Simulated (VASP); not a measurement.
# Band offsets between CdS and ZnSe

The map shows the density of states layer by layer in a superlattice of CdS and ZnSe, 24 atoms joined at (110) planes. An LDA calculation by VASP (a plane-wave cutoff of 420 eV and 6 × 4 × 1 k-points). The diagram gives the band edges of the two bulk crystals, lined up by the potentials at the atomic cores on either side of the contact; the numbers are gaps in eV. For HSE06 the line-up is the same and the bulk edges are recomputed.

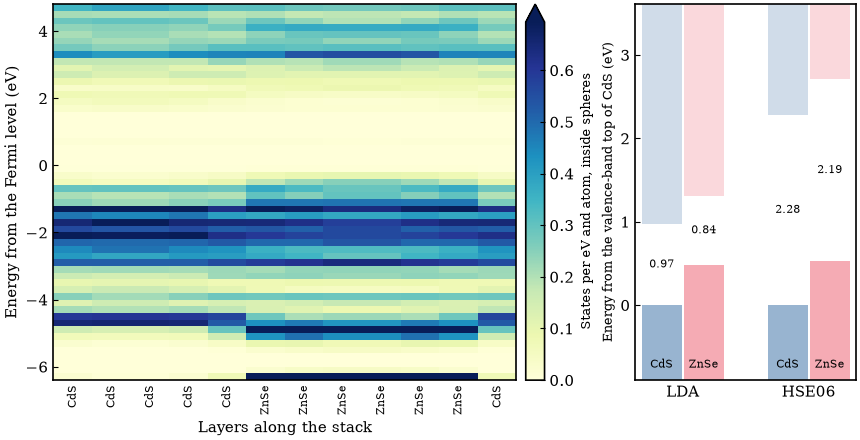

LDA puts the valence-band top of ZnSe 0.48 eV above that of CdS and its conduction-band bottom 0.34 eV above. HSE06 puts the valence-band top of ZnSe 0.52 eV above that of CdS and its conduction-band bottom 0.43 eV above. Where a computed gap is too small, the real conduction edge lies higher than drawn, which can change the order of the edges. The superlattice itself has a gap of 0.91 eV; its lowest empty states are too few to show in the map. Both share the in-plane lattice of CdS, so ZnSe is strained, which shifts its edges. Spin–orbit coupling is left out.

Cost of the run (VASP, SCF and DOS, LDA, ZnCdSeS, 24 atoms, k-mesh 6×4×1, cutoff 420 eV): 2.5 min of wall time on 4 MPI ranks of AMD EPYC 9R45 (Zen 5), shared host.
